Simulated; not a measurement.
# Ba on Cu(111): change of the work function, part 2 of 6

Wanted: Δφ(θ) for Ba/Cu(111), starting from the fcc site.

Plane-wave DFT, RPBE, built-in PAW (the session's first sound run).

So far, work function, upper face (eV): step 2 (the clean slab) 4.67.

### 3. The covered slab, k-mesh 5×5×1, coverage 0.111 ML

System of this step: Ba/Cu(111). The cell holds 37 atoms: 36 Cu and 1 Ba. Cell: a = 7.658 Å, b = 7.658 Å, c = 27.678 Å, α = 90.0°, β = 90.0°, γ = 60.0°. Vacuum lies along c.

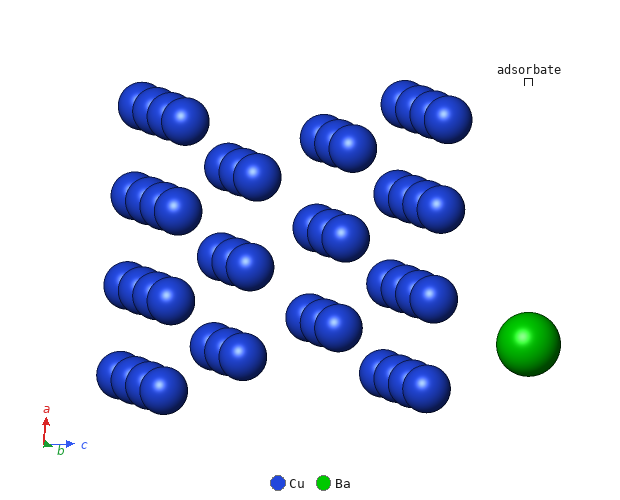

The cell of this step (copper blue, barium green). Some periodic images of atoms are drawn too.

The clean slab as it ended is repeated in the plane and the adsorbate is set on one face; the cell's size fixes the coverage, and the k-mesh shrinks with it to keep the sampling density about even. Adsorbate and upper layers relax, since the dipole depends on the height.

input.yaml reads:

```yaml
crystal:
  lattice:
    - [7.6579664403, 1.0e-10, 0.0]
    - [3.8289832201, 6.6319934787, 0.0]
    - [0.0, 0.0, 27.6780876454]
  atoms:
    - { symbol: Cu, position: [0.0, 0.0, 0.3251669738] }
    - { symbol: Cu, position: [0.1111111111, 0.1111111111, 0.4004696645] }
    - { symbol: Cu, position: [0.2222222222, 0.2222222222, 0.4776000559] }
    - { symbol: Cu, position: [0.0, 0.0, 0.5544443697] }
    - { symbol: Cu, position: [0.0, 0.3333333333, 0.3251669738] }
    - { symbol: Cu, position: [0.1111111111, 0.4444444444, 0.4004696645] }
    - { symbol: Cu, position: [0.2222222222, 0.5555555556, 0.4776000559] }
    - { symbol: Cu, position: [0.0, 0.3333333333, 0.5544443697] }
    - { symbol: Cu, position: [0.0, 0.6666666667, 0.3251669738] }
    - { symbol: Cu, position: [0.1111111111, 0.7777777778, 0.4004696645] }
    - { symbol: Cu, position: [0.2222222222, 0.8888888889, 0.4776000559] }
    - { symbol: Cu, position: [0.0, 0.6666666667, 0.5544443697] }
    - { symbol: Cu, position: [0.3333333333, 0.0, 0.3251669738] }
    - { symbol: Cu, position: [0.4444444444, 0.1111111111, 0.4004696645] }
    - { symbol: Cu, position: [0.5555555556, 0.2222222222, 0.4776000559] }
    - { symbol: Cu, position: [0.3333333333, 0.0, 0.5544443697] }
    - { symbol: Cu, position: [0.3333333333, 0.3333333333, 0.3251669738] }
    - { symbol: Cu, position: [0.4444444444, 0.4444444444, 0.4004696645] }
    - { symbol: Cu, position: [0.5555555556, 0.5555555556, 0.4776000559] }
    - { symbol: Cu, position: [0.3333333333, 0.3333333333, 0.5544443697] }
    - { symbol: Cu, position: [0.3333333333, 0.6666666667, 0.3251669738] }
    - { symbol: Cu, position: [0.4444444444, 0.7777777778, 0.4004696645] }
    - { symbol: Cu, position: [0.5555555556, 0.8888888889, 0.4776000559] }
    - { symbol: Cu, position: [0.3333333333, 0.6666666667, 0.5544443697] }
    - { symbol: Cu, position: [0.6666666667, 0.0, 0.3251669738] }
    - { symbol: Cu, position: [0.7777777778, 0.1111111111, 0.4004696645] }
    - { symbol: Cu, position: [0.8888888889, 0.2222222222, 0.4776000559] }
    - { symbol: Cu, position: [0.6666666667, 0.0, 0.5544443697] }
    - { symbol: Cu, position: [0.6666666667, 0.3333333333, 0.3251669738] }
    - { symbol: Cu, position: [0.7777777778, 0.4444444444, 0.4004696645] }
    - { symbol: Cu, position: [0.8888888889, 0.5555555556, 0.4776000559] }
    - { symbol: Cu, position: [0.6666666667, 0.3333333333, 0.5544443697] }
    - { symbol: Cu, position: [0.6666666667, 0.6666666667, 0.3251669738] }
    - { symbol: Cu, position: [0.7777777778, 0.7777777778, 0.4004696645] }
    - { symbol: Cu, position: [0.8888888889, 0.8888888889, 0.4776000559] }
    - { symbol: Cu, position: [0.6666666667, 0.6666666667, 0.5544443697] }
    - { symbol: Ba, position: [0.1111111111, 0.1111111111, 0.6748330262] }
kpoints:
  mp_grid: { grid: [5, 5, 1] }
hamiltonian:
  xc: rpbe
scf:
  occupations: { method: fermi_dirac, width: 0.1 }
  convergence: { dr2_threshold: 1.0e-08 }
efield:
  axis: 3
  dipole_correction: true
  ramp_position: 0.97
  ramp_width: 0.06
relax:
  f_tol: 0.02
  max_steps: 60
  constraints:
    - { sites: [0, 1, 4, 5, 8, 9, 12, 13, 16, 17, 20, 21, 24, 25, 28, 29, 32, 33] }
output:
  bader: true
  write_potential: true
  write_density: true
  volumetric_format: npy
```

The run is started by

```bash
> dft run input.yaml --threads 4 --pin off --max-ram 12288MiB --backend cpu --events-out ev --progress --plain --runs-dir out
```

Numbers of over 12 decimals in the logs are rounded to 6 here.

The program printed:

```text
[...]
Crystal: 37 atoms, lattice volume = 1405.703 Å³
Basis set: ecut = 420 eV, 27435 PW (Γ), exchange–correlation on 108×108×384 points (8 copies of the dense FFT grid, shifted against one another)
Bands: 417, of which v1, the nominal top of the filled ones, is band 347 counted from 1 (346 counted from 0)
Symmetry: 6 space group operations
[...]
k-points: 5 of 25 (time reversal used)
[...]
SCF iter   1: F=—  HF=-244646.712977 eV  |F-HF|=—  |Δ(HF+E_count)|=         —  Δρ=7.07e-3  dr2=4.33e1  ethr=1.77e-3  p=1.120 e·Å  D=1.44e-1 V/Å  ΔV_dip=-3.99 eV  dr2_dipole=3.15e1  V_vac-E_F(+/−)=0.93/4.92 eV  ⟨swp⟩=10.6  Hψ=9376  notcnv=0  defer=134
[...]
SCF iter  21: F=-244645.659430 eV  HF=-244645.659430 eV  |F-HF|=3.20e-10  |Δ(HF+E_count)|=   1.92e-8  Δρ=2.74e-7  dr2=4.97e-9  ethr=1.44e-12  p=0.683 e·Å  D=8.80e-2 V/Å  ΔV_dip=-2.43 eV  dr2_dipole=3.10e-10  V_vac-E_F(+/−)=2.22/4.65 eV  ⟨swp⟩=9.4  Hψ=15421  notcnv=0
SCF 1 converged in 21 iterations: F = -244645.659430 eV  dr2 = 4.97e-9
[...]
relax step   1: F+E_penalty+E_count = -244645.65942982 eV  Δ(F+E_penalty+E_count) = +0.000e0 eV  max|allowed force component| = 1.421e0 eV/Å  Δτ_max = 0.0000 Å  (21 SCF iters, accepted)
[...]
SCF iter  15: F=-244645.945343 eV  HF=-244645.945343 eV  |F-HF|=6.32e-9  |Δ(HF+E_count)|=   3.29e-8  Δρ=7.25e-7  dr2=9.37e-9  ethr=1.44e-12  p=0.736 e·Å  D=9.47e-2 V/Å  ΔV_dip=-2.62 eV  dr2_dipole=4.51e-10  V_vac-E_F(+/−)=2.04/4.66 eV  ⟨swp⟩=9.4  Hψ=15308  notcnv=0
SCF 2 converged in 15 iterations: F = -244645.945343 eV  dr2 = 9.37e-9
[...]
relax step   2: F+E_penalty+E_count = -244645.94534333 eV  Δ(F+E_penalty+E_count) = -2.859e-1 eV  max|allowed force component| = 1.360e0 eV/Å  Δτ_max = 0.1957 Å  (15 SCF iters, accepted)
SCF iter   1: F=—  HF=-244646.230543 eV  |F-HF|=—  |Δ(HF+E_count)|=         —  Δρ=1.74e-3  dr2=1.07e-1  ethr=1.09e-4  p=0.736 e·Å  D=9.47e-2 V/Å  ΔV_dip=-2.62 eV  dr2_dipole=1.74e-3  V_vac-E_F(+/−)=2.05/4.68 eV  ⟨swp⟩=8.0  Hψ=6723  notcnv=0  defer=167
[...]
SCF iter  13: F=-244646.213812 eV  HF=-244646.213812 eV  |F-HF|=3.32e-9  |Δ(HF+E_count)|=   5.86e-8  Δρ=8.92e-7  dr2=7.90e-9  ethr=1.44e-12  p=0.796 e·Å  D=1.03e-1 V/Å  ΔV_dip=-2.84 eV  dr2_dipole=3.55e-11  V_vac-E_F(+/−)=1.83/4.67 eV  ⟨swp⟩=8.2  Hψ=16685  notcnv=0
SCF 3 converged in 13 iterations: F = -244646.213812 eV  dr2 = 7.90e-9
relax step   3: F+E_penalty+E_count = -244646.21381191 eV  Δ(F+E_penalty+E_count) = -2.685e-1 eV  max|allowed force component| = 1.058e0 eV/Å  Δτ_max = 0.1959 Å  (13 SCF iters, accepted)
[...]
relax step   4: F+E_penalty+E_count = -244646.37824606 eV  Δ(F+E_penalty+E_count) = -1.644e-1 eV  max|allowed force component| = 4.698e-1 eV/Å  Δτ_max = 0.1949 Å  (13 SCF iters, accepted)
[...]
relax step   5: F+E_penalty+E_count = -244646.44741470 eV  Δ(F+E_penalty+E_count) = -6.917e-2 eV  max|allowed force component| = 5.592e-2 eV/Å  Δτ_max = 0.1782 Å  (13 SCF iters, accepted)
SCF iter   1: F=—  HF=-244646.450503 eV  |F-HF|=—  |Δ(HF+E_count)|=         —  Δρ=6.99e-4  dr2=4.12e-3  ethr=4.65e-6  p=0.850 e·Å  D=1.09e-1 V/Å  ΔV_dip=-3.03 eV  dr2_dipole=1.91e-4  V_vac-E_F(+/−)=1.65/4.68 eV  ⟨swp⟩=4.8  Hψ=3730  notcnv=0  defer=206
[...]
SCF iter  10: F=-244646.449151 eV  HF=-244646.449151 eV  |F-HF|=3.99e-9  |Δ(HF+E_count)|=   2.53e-8  Δρ=9.58e-7  dr2=9.82e-9  ethr=1.44e-12  p=0.850 e·Å  D=1.09e-1 V/Å  ΔV_dip=-3.03 eV  dr2_dipole=8.95e-10  V_vac-E_F(+/−)=1.65/4.68 eV  ⟨swp⟩=9.8  Hψ=16139  notcnv=0
SCF 6 converged in 10 iterations: F = -244646.449151 eV  dr2 = 9.82e-9
relax step   6: F+E_penalty+E_count = -244646.44915054 eV  Δ(F+E_penalty+E_count) = -1.736e-3 eV  max|allowed force component| = 5.061e-3 eV/Å  Δτ_max = 0.0154 Å  (10 SCF iters, accepted)
NSCF: frozen V_eff on 5 k-points
[...]
WARN: The output density's exchange-correlation potential varies sharply where the density is thin. Do not read a vacuum level from v_tot or v_xc, or from such a field of the output density. On a cell that repeats whose density bears no net charge and no dipole along the vacuum's axis use v_es (v_loc + v_h of the components); under efield.dipole_correction with no amplitude use v_es + v_field, which holds any externa [...]
SCF converged after 10 iterations
Free energy (F): -244646.449151 eV
[...]
Internal energy: -244645.961351 eV  (E = F + TS)
E sigma→0 (E₀):  -244646.205251 eV
Entropy (-TS):   -0.487799 eV (-13.184 meV/atom)
Fermi energy:    3.378173 eV
Dipole field:    D = 0.109427 V/Å  (p = 0.850076 e·Å, saw-weighted, corrected)
Work function:   Φ+ = 1.6488 eV   Φ− = 4.6775 eV
[...]
--- Forces (eV/Å), atoms counted from 1 ---
  atom   1  Cu    -0.00140139    -0.00080909    -0.17337404
  atom   2  Cu     0.00000000    -0.00000000     0.07633756
  atom   3  Cu     0.00053746     0.00031031     0.00506056
  atom   4  Cu     0.00240287     0.00138730    -0.00121051
  atom   5  Cu    -0.00000000     0.00161819    -0.17337404
  atom   6  Cu     0.02175686     0.03455565     0.17548940
  atom   7  Cu    -0.00305074     0.00176135    -0.00093922
  atom   8  Cu     0.00000000    -0.00277460    -0.00121051
  atom   9  Cu    -0.00266047     0.00153603    -0.16719221
  atom  10  Cu    -0.01904764    -0.03611982     0.17548940
  atom  11  Cu     0.00000000    -0.00062061     0.00506056
  atom  12  Cu    -0.00121093     0.00069913    -0.00191453
  atom  13  Cu     0.00140139    -0.00080909    -0.17337404
  atom  14  Cu     0.04080450     0.00156417     0.17548940
  atom  15  Cu     0.00000000    -0.00352270    -0.00093922
  atom  16  Cu    -0.00240287     0.00138730    -0.00121051
  atom  17  Cu     0.00131249     0.00075777    -0.15736035
  atom  18  Cu     0.00000000    -0.00000000     0.27620548
  atom  19  Cu     0.00305074     0.00176135    -0.00093922
  atom  20  Cu    -0.00183028    -0.00105671    -0.00389238
  atom  21  Cu     0.00000000    -0.00151554    -0.15736035
  atom  22  Cu     0.01904764    -0.03611982     0.17548940
  atom  23  Cu     0.00089592    -0.00051726     0.00421053
  atom  24  Cu    -0.00000000     0.00211343    -0.00389238
  atom  25  Cu     0.00000000    -0.00307205    -0.16719221
  atom  26  Cu    -0.04080450     0.00156417     0.17548940
  atom  27  Cu    -0.00053746     0.00031031     0.00506056
  atom  28  Cu     0.00000000    -0.00139826    -0.00191453
  atom  29  Cu    -0.00131249     0.00075777    -0.15736035
  atom  30  Cu    -0.02175686     0.03455565     0.17548940
  atom  31  Cu    -0.00000000     0.00103452     0.00421053
  atom  32  Cu     0.00183028    -0.00105671    -0.00389238
  atom  33  Cu     0.00266047     0.00153603    -0.16719221
  atom  34  Cu     0.00000000    -0.00000000     0.08708391
  atom  35  Cu    -0.00089592    -0.00051726     0.00421053
  atom  36  Cu     0.00121093     0.00069913    -0.00191453
  atom  37  Ba    -0.00000000     0.00000000    -0.00268368
  max |Σ_I F_I| component: 4.32e-5 eV/Å
--- Band table (eV; the first three rows and the last of 5) ---
  k-point 0: bands = [... 343 lower, 1.8507, 2.7568, 2.7568, 2.8083, 2.8674, 2.8769, 2.8769, 2.9257, ... 66 higher]
  k-point 1: bands = [... 343 lower, 2.3026, 2.4275, 2.6188, 2.6617, 3.1837, 3.3874, 3.3998, 3.7202, ... 66 higher]
  k-point 2: bands = [... 343 lower, 2.8867, 3.2152, 3.2190, 3.3470, 3.6730, 3.8443, 3.8498, 3.8772, ... 66 higher]
  k-point 4: bands = [... 343 lower, 3.2355, 3.2616, 3.3286, 3.4706, 3.6738, 3.8052, 3.8108, 4.1700, ... 66 higher]
--- Relaxed structure (6 steps of the walk, 6 accepted, 0 SCFs on fresh bases) ---
  F+E_penalty+E_count = -244646.44915054 eV   max|allowed force component| = 5.061e-3 eV/Å
  atoms:
    - { symbol: Cu, position: [1.1111113280699718e-11, 1.111111328069972e-11, 0.3251669738] }
    - { symbol: Cu, position: [0.111111, 0.111111, 0.4004696645] }
    - { symbol: Cu, position: [0.222812, 0.222812, 0.476756] }
    - { symbol: Cu, position: [-0.00184346, -0.00184346, 0.552284] }
    - { symbol: Cu, position: [1.1111139786024182e-11, 0.333333, 0.3251669738] }
    - { symbol: Cu, position: [0.111111, 0.444444, 0.4004696645] }
    - { symbol: Cu, position: [0.222541, 0.555396, 0.479074] }
    - { symbol: Cu, position: [-0.00184346, 0.337020, 0.552284] }
    - { symbol: Cu, position: [-2.2222224060897133e-11, 0.666667, 0.3251669738] }
    - { symbol: Cu, position: [0.111111, 0.777778, 0.4004696645] }
    - { symbol: Cu, position: [0.222812, 0.887709, 0.476756] }
    - { symbol: Cu, position: [-3.168100455863687e-5, 0.666683, 0.557251] }
    - { symbol: Cu, position: [0.333333, 1.1111113280699718e-11, 0.3251669738] }
    - { symbol: Cu, position: [0.444444, 0.111111, 0.4004696645] }
    - { symbol: Cu, position: [0.555396, 0.222541, 0.479074] }
    - { symbol: Cu, position: [0.337020, -0.00184346, 0.552284] }
    - { symbol: Cu, position: [0.333333, 0.333333, 0.3251669738] }
    - { symbol: Cu, position: [0.444444, 0.444444, 0.4004696645] }
    - { symbol: Cu, position: [0.555396, 0.555396, 0.479074] }
    - { symbol: Cu, position: [0.332487, 0.332487, 0.557562] }
    - { symbol: Cu, position: [0.333333, 0.666667, 0.3251669738] }
    - { symbol: Cu, position: [0.444444, 0.777778, 0.4004696645] }
    - { symbol: Cu, position: [0.557778, 0.887778, 0.477393] }
    - { symbol: Cu, position: [0.332487, 0.668359, 0.557562] }
    - { symbol: Cu, position: [0.666667, -2.2222204306928896e-11, 0.3251669738] }
    - { symbol: Cu, position: [0.777778, 0.111111, 0.4004696645] }
    - { symbol: Cu, position: [0.887709, 0.222812, 0.476756] }
    - { symbol: Cu, position: [0.666683, -3.168100455856486e-5, 0.557251] }
    - { symbol: Cu, position: [0.666667, 0.333333, 0.3251669738] }
    - { symbol: Cu, position: [0.777778, 0.444444, 0.4004696645] }
    - { symbol: Cu, position: [0.887778, 0.557778, 0.477393] }
    - { symbol: Cu, position: [0.668359, 0.332487, 0.557562] }
    - { symbol: Cu, position: [0.666667, 0.666667, 0.3251669738] }
    - { symbol: Cu, position: [0.777778, 0.777778, 0.4004696645] }
    - { symbol: Cu, position: [0.887778, 0.887778, 0.477393] }
    - { symbol: Cu, position: [0.666683, 0.666683, 0.557251] }
    - { symbol: Ba, position: [0.111111, 0.111111, 0.646647] }
--- Bader charges: 37 sites ---
  site symbol  charge [e]  shift [e]
     0     Cu     -0.0226     0.0002
     1     Cu      0.0229     0.0002
     2     Cu      0.0081     0.0000
     3     Cu     -0.2186     0.0002
     4     Cu     -0.0226     0.0002
     5     Cu      0.0248     0.0002
     6     Cu      0.0195     0.0001
     7     Cu     -0.2186     0.0002
     8     Cu     -0.0229     0.0002
     9     Cu      0.0248     0.0002
    10     Cu      0.0081     0.0000
    11     Cu     -0.0758     0.0001
    12     Cu     -0.0226     0.0002
    13     Cu      0.0248     0.0002
    14     Cu      0.0195     0.0001
    15     Cu     -0.2186     0.0002
    16     Cu     -0.0216     0.0002
    17     Cu      0.0264     0.0002
    18     Cu      0.0195     0.0001
    19     Cu     -0.1134     0.0000
    20     Cu     -0.0216     0.0002
    21     Cu      0.0248     0.0002
    22     Cu      0.0070     0.0000
    23     Cu     -0.1134     0.0000
    24     Cu     -0.0229     0.0002
    25     Cu      0.0248     0.0002
    26     Cu      0.0081     0.0000
    27     Cu     -0.0758     0.0001
    28     Cu     -0.0216     0.0002
    29     Cu      0.0248     0.0002
    30     Cu      0.0071     0.0000
    31     Cu     -0.1134     0.0000
    32     Cu     -0.0229     0.0002
    33     Cu      0.0177     0.0001
    34     Cu      0.0070     0.0000
    35     Cu     -0.0758     0.0001
    36     Ba      1.1056     0.0000
  estimated error of the sums over rays = 2.9e-4 e
```

It took 25 min on 4 threads of Arm Neoverse V2, shared host; peak memory 8.6 GiB.

Relaxation path:

| step | energy less that of the first step (eV) | largest force component (eV/Å) |
| --- | --- | --- |
| 1 | 0.0000 | 1.4209 |
| 2 | -0.2859 | 1.3603 |
| 3 | -0.5544 | 1.0576 |
| 4 | -0.7188 | 0.4698 |
| 5 | -0.7880 | 0.0559 |
| 6 | -0.7897 | 0.0051 |

The run keeps the 6 symmetry operations that it works with, so distortions that break them were not tested.

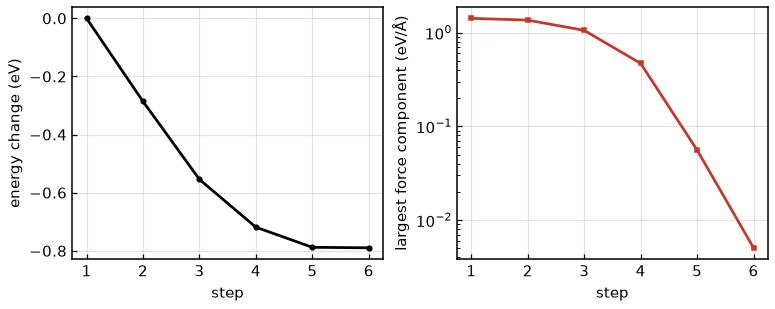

Energy and largest force along the relaxation.

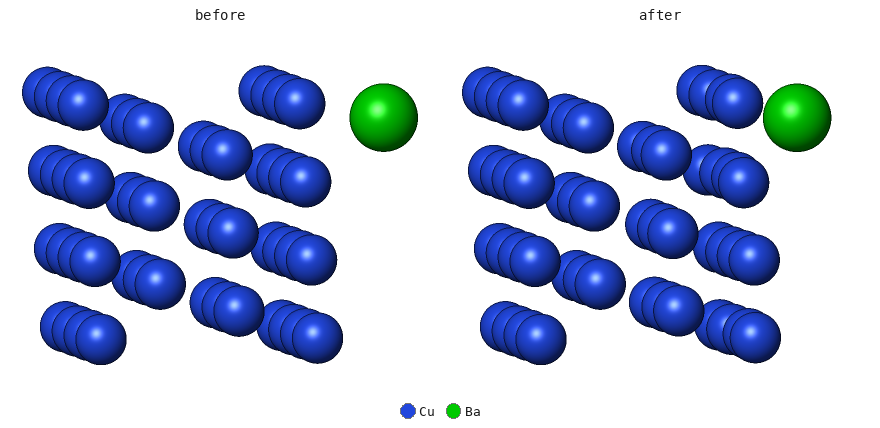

The structure before and after the relaxation, drawn at the same scale.

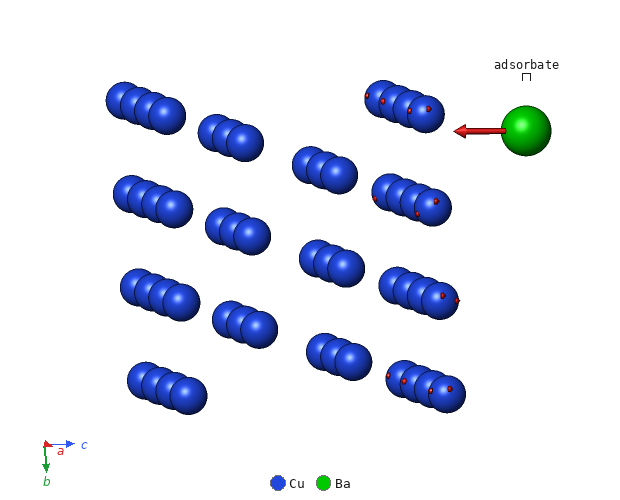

Displacements in the relaxation, exaggerated; the longest in the cell stands for 0.78 Å. Some periodic images of atoms are drawn too.

The atoms that moved most (Å):

| atom | dx | dy | dz | length |
| --- | --- | --- | --- | --- |
| Ba37 | 0.000 | 0.000 | -0.780 | 0.780 |
| Cu20 | -0.010 | -0.006 | 0.086 | 0.087 |
| Cu24 | 0.000 | 0.011 | 0.086 | 0.087 |
| Cu32 | 0.010 | -0.006 | 0.086 | 0.087 |
| Cu28 | 0.000 | 0.000 | 0.078 | 0.078 |
| Cu12 | 0.000 | 0.000 | 0.078 | 0.078 |
| Cu36 | 0.000 | 0.000 | 0.078 | 0.078 |
| Cu4 | -0.021 | -0.012 | -0.060 | 0.065 |

Final coordinates:

```cif
data_structure
_symmetry_space_group_name_H-M 'P 1'
_symmetry_Int_Tables_number 1
_cell_length_a 7.6580
_cell_length_b 7.6580
_cell_length_c 27.6781
_cell_angle_alpha 90.000
_cell_angle_beta 90.000
_cell_angle_gamma 60.000
_cell_volume 1405.70
loop_
_atom_site_label
_atom_site_type_symbol
_atom_site_fract_x
_atom_site_fract_y
_atom_site_fract_z
_atom_site_occupancy
Cu1 Cu 0.00000 0.00000 0.32517 1
Cu2 Cu 0.11111 0.11111 0.40047 1
Cu3 Cu 0.22281 0.22281 0.47676 1
Cu4 Cu 0.99816 0.99816 0.55228 1
Cu5 Cu 0.00000 0.33333 0.32517 1
Cu6 Cu 0.11111 0.44444 0.40047 1
Cu7 Cu 0.22254 0.55540 0.47907 1
Cu8 Cu 0.99816 0.33702 0.55228 1
Cu9 Cu 0.00000 0.66667 0.32517 1
Cu10 Cu 0.11111 0.77778 0.40047 1
Cu11 Cu 0.22281 0.88771 0.47676 1
Cu12 Cu 0.99997 0.66668 0.55725 1
Cu13 Cu 0.33333 0.00000 0.32517 1
Cu14 Cu 0.44444 0.11111 0.40047 1
Cu15 Cu 0.55540 0.22254 0.47907 1
Cu16 Cu 0.33702 0.99816 0.55228 1
Cu17 Cu 0.33333 0.33333 0.32517 1
Cu18 Cu 0.44444 0.44444 0.40047 1
Cu19 Cu 0.55540 0.55540 0.47907 1
Cu20 Cu 0.33249 0.33249 0.55756 1
Cu21 Cu 0.33333 0.66667 0.32517 1
Cu22 Cu 0.44444 0.77778 0.40047 1
Cu23 Cu 0.55778 0.88778 0.47739 1
Cu24 Cu 0.33249 0.66836 0.55756 1
Cu25 Cu 0.66667 0.00000 0.32517 1
Cu26 Cu 0.77778 0.11111 0.40047 1
Cu27 Cu 0.88771 0.22281 0.47676 1
Cu28 Cu 0.66668 0.99997 0.55725 1
Cu29 Cu 0.66667 0.33333 0.32517 1
Cu30 Cu 0.77778 0.44444 0.40047 1
Cu31 Cu 0.88778 0.55778 0.47739 1
Cu32 Cu 0.66836 0.33249 0.55756 1
Cu33 Cu 0.66667 0.66667 0.32517 1
Cu34 Cu 0.77778 0.77778 0.40047 1
Cu35 Cu 0.88778 0.88778 0.47739 1
Cu36 Cu 0.66668 0.66668 0.55725 1
Ba37 Ba 0.11111 0.11111 0.64665 1
```

This step gave:

- energy at zero smearing: -244646.2053 eV
- work function, upper face: 1.649 eV
- work function, lower face: 4.678 eV
- dipole along the normal: 0.8501 e·Å
- step between the vacuum levels: -3.029 eV

Running mean over 2.084 Å of the planar mean; the ramp of the sawtooth is left out. Electron's electrostatic potential energy less the Fermi level against z:

| z (Å) | electron's electrostatic potential energy less the Fermi level (eV) |
| --- | --- |
| 4 | 4.68 |
| 6 | 4.62 |
| 8 | -2.81 |
| 10 | -8.83 |
| 12 | -8.39 |
| 14 | -8.27 |
| 16 | -6.76 |
| 18 | -0.251 |
| 20 | 1.33 |
| 22 | 1.63 |
| 24 | 1.65 |

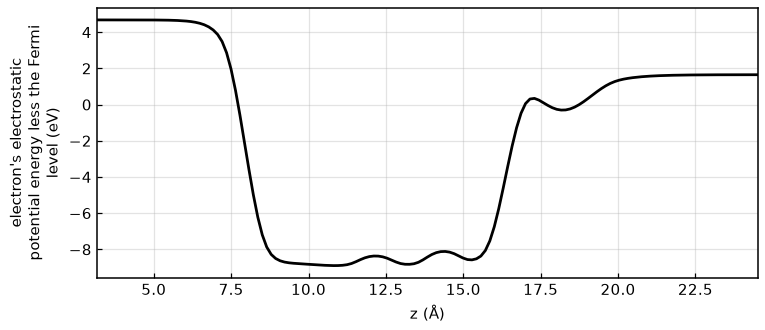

Electron's electrostatic potential energy less the Fermi level against z.

The relaxation took 6 steps and lowered the energy by 0.79 eV; the largest force on the free atoms ends at 0.0051 eV/Å.

The covered face has 1.65 eV, -3.02 eV against the clean one; the bare back face has moved by +0.03 eV, a measure of how thin the slab is.

(Part 2 of 6 ends here.)

[Logs are printed without paths, hosts, clocks, repeated set-up lines and the standing remarks that a program may print on its own settings, such as how far it seeks lower states.]

[Hosts, paths, dates, database ids (printed as entryN), source tags and the programs' standing remarks are cut or masked in the printed files.]

[Maps of the electrostatic potential energy from the program leave out the sawtooth potential of an applied field or a dipole correction, so their vacuum need not be flat; planar profiles and work functions include it.]
